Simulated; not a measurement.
# singlet GeH3O+: levels of theory compared

Aim: a comparison of 6 runs (BLYP/STO-3G, HSE06/STO-3G, PBE/STO-3G, revPBE/STO-3G, wB97X/STO-3G, CCSDT/STO-3G) of singlet GeH3O+. 

The calculation is run with an electronic-structure code.

80 further runs of the same task are left out: 25 that didn't finish, 55 set aside as unsound or not needed.

### 1 Starting point

The species is GeH3O+ (5 atoms), meant as a singlet with charge +1. As SMILES of the parent species, `[O][GeH3]`. The shape is that of a PBE0-D4/def2-TZVP optimisation. That shape belongs to the parent species and isn't relaxed for this state.

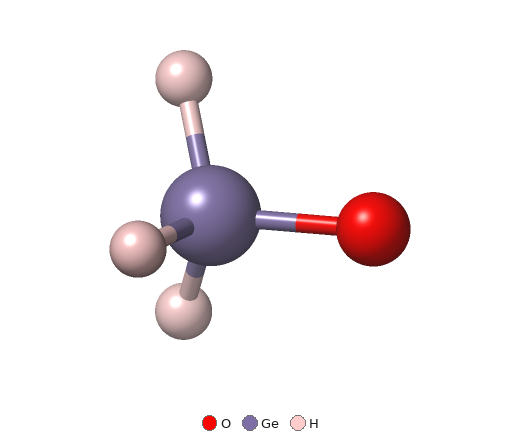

Viewed from a chosen angle; oxygen red, germanium purple, hydrogen pink.

### 2 The energy at BLYP/STO-3G (run 1)

input.yaml reads:

```yaml
crystal:
  periodic: [false, false, false]
  atoms:
    - symbol: O
      position_ang: [-1.443900, 0.418600, 0.777300]
    - symbol: Ge
      position_ang: [0.072300, -0.056300, -0.056900]
    - symbol: H
      position_ang: [-0.162200, -0.091200, -1.574700]
    - symbol: H
      position_ang: [0.548000, -1.418100, 0.471500]
    - symbol: H
      position_ang: [1.035700, 1.073400, 0.341400]
basis:
  gaussian: {orbitals: STO-3G}
total_charge: 1
hamiltonian: {xc: {name: BLYP}}
accuracy: high
```

Started as:

```
$ dft run input.yaml --threads 1 --pin off --max-ram 2610MiB --events-out events.jsonl --progress --plain --runs-dir runs
```

Output:

```text
Warning: RAYON_NUM_THREADS=1 ignored (pool sized by the plan → 1); use --threads N
Functional definition: BLYP
  name "BLYP"
  parameter beta = 0.0042
  parameter a = 0.04918
  parameter b = 0.132
  parameter c = 0.2533
  parameter d = 0.349
  exchange = b88_x(beta = beta)
  correlation = lyp_c(a = a, b = b, c = c, d = d)
382 factors; integrals over basis functions are off by at most 5.4e-9 eV
mean field evaluation 1: about -57766.9949 eV, gradient 2.5e2 eV
mean field evaluation 2: about -57572.1560 eV, gradient 1.6e2 eV
mean field evaluation 4: about -57788.3225 eV, gradient 1.2e2 eV
mean field evaluation 8: about -57799.1295 eV, gradient 1.2e2 eV
mean field evaluation 16: about -57920.0558 eV, gradient 4.0e-2 eV
mean field evaluation 32: about -57920.0511 eV, gradient 4.1e-4 eV
mean field -57920.05587401 eV, -2128.5227937458 hartree, gradient 1.8e-8 eV, S^2 0.000000; 4 other end points of the search recorded, 0 dependent functions left out
reference -57920.05590799 eV, -2128.5227949946 hartree; 21, 21 occupied and 5, 5 virtual orbitals, 382 factors
Total energy: -57920.05590799 eV, -2128.5227949946 hartree
```

Run time: 4.5 s. Hardware: 1 thread of Arm Neoverse V1, shared host; peak memory 0.094 GiB.

### 3 The energy at HSE06/STO-3G (run 2)

molecule.yaml reads:

```yaml
crystal:
  periodic: [false, false, false]
  atoms:
    - {symbol: O, position_ang: [-1.443900, 0.418600, 0.777300]}
    - {symbol: Ge, position_ang: [0.072300, -0.056300, -0.056900]}
    - {symbol: H, position_ang: [-0.162200, -0.091200, -1.574700]}
    - {symbol: H, position_ang: [0.548000, -1.418100, 0.471500]}
    - {symbol: H, position_ang: [1.035700, 1.073400, 0.341400]}
basis:
  gaussian:
    orbitals: STO-3G
total_charge: 1
accuracy: high
hamiltonian:
  xc: {name: HSE06}
```

Started as:

```
$ dft run molecule.yaml --threads 1 --pin off --max-ram 2610MiB --events-out events.jsonl --progress --plain --runs-dir runs
```

Output:

```text
Warning: RAYON_NUM_THREADS=1 ignored (pool sized by the plan → 1); use --threads N
Functional definition: HSE06
  name "HSE06"
  parameter a = 0.25
  parameter omega = 0.11/bohr
  exchange = pbe_x - a*pbe_x_sr(omega) + a*exact_x_sr(omega)
  correlation = pbe_c
382 factors; integrals over basis functions are off by at most 5.4e-9 eV
52 factors; integrals over basis functions are off by at most 3.4e-10 eV
mean field evaluation 1: about -57839.8826 eV, gradient 1.2e2 eV
mean field evaluation 2: about -57643.1721 eV, gradient 2.1e2 eV
mean field evaluation 4: about -57902.1126 eV, gradient 5.4e1 eV
mean field evaluation 8: about -57914.5132 eV, gradient 4.1e-1 eV
mean field evaluation 16: about -57914.4924 eV, gradient 5.2e-2 eV
mean field evaluation 32: about -57914.4913 eV, gradient 1.5e-1 eV
mean field -57914.50156544 eV, -2128.3186766709 hartree, gradient 2.9e-8 eV, S^2 0.000000; 3 other end points of the search recorded, 0 dependent functions left out
reference -57914.50156714 eV, -2128.3186767332 hartree; 21, 21 occupied and 5, 5 virtual orbitals, 382 factors
Total energy: -57914.50156714 eV, -2128.3186767332 hartree
```

Run time: 4.8 s. Hardware: 1 thread of Arm Neoverse V1, shared host; peak memory 0.098 GiB.

Runs 3 to 5 aren't shown in full; the table further down has their settings and results.

### 4 A single-point energy at CCSDT/STO-3G (run 6)

run.yaml reads:

```yaml
crystal:
  periodic: [false, false, false]
  atoms:
    - {symbol: O, position_ang: [-1.443900, 0.418600, 0.777300]}
    - {symbol: Ge, position_ang: [0.072300, -0.056300, -0.056900]}
    - {symbol: H, position_ang: [-0.162200, -0.091200, -1.574700]}
    - {symbol: H, position_ang: [0.548000, -1.418100, 0.471500]}
    - {symbol: H, position_ang: [1.035700, 1.073400, 0.341400]}
basis:
  gaussian: {orbitals: STO-3G}
total_charge: 1
correlation: {method: ccsdt, frozen_orbitals: {Ge: 9, H: 0, O: 1}}
accuracy: high
scf: {omitted_lower_state_checks: [cluster_reference, increment]}
```

Started as:

```
$ dft run run.yaml --threads 1 --pin off --max-ram 2610MiB --events-out events.jsonl --progress --plain --runs-dir runs
```

Output:

```text
Warning: RAYON_NUM_THREADS=1 ignored (pool sized by the plan → 1); use --threads N
[... 15 lines left out ...]
10 core orbitals not correlated: weight in the atoms' cores, before any rotation towards them, 1.000 or more for the frozen orbitals, at most 0.000 for the correlated occupied ones
[... 105 lines left out ...]
WARN: these amplitudes may be one of several solutions (largest doubles amplitude 0.58, level shift 0.00 eV)
Total energy: -57880.93442016 eV, -2127.0851068343 hartree
Checks for a lower state left out: cluster_reference, increment
```

Wall time 2.1 s (1 thread of Arm Neoverse V1, shared host).

### 5 Overview of the runs

| run | level | frozen core orbitals | energy (Eh) | wall time |
| --- | --- | --- | --- | --- |
| 1 | BLYP/STO-3G | – | -2128.522795 | 4.5 s |
| 2 | HSE06/STO-3G | – | -2128.318677 | 4.8 s |
| 3 | PBE/STO-3G | – | -2128.173353 | 4.8 s |
| 4 | revPBE/STO-3G | – | -2128.440375 | 4.5 s |
| 5 | wB97X/STO-3G | – | -2128.648897 | 21 s |
| 6 | CCSDT/STO-3G | 10 | -2127.085107 | 2.1 s |

### 6 Summary of results

| quantity | value |
| --- | --- |
| run 6: total energy | -2127.08511 Eh |
| run 6: correlation energy (10 core orbitals frozen) | -126.6 mEh |
| run 6: T1 diagnostic | 0.041 |

In words: Totals of different functionals can't be ranked against each other. In run 6 the log says that unrestricted orbitals would lower the reference, so the values rest on an unstable closed-shell determinant (other closed-shell runs at this shape may share the fault). In runs 1, 2, 3, 4, 5, 6 the basis is minimal, so the values are rough. All runs together took 42 s, the longest 21 s.
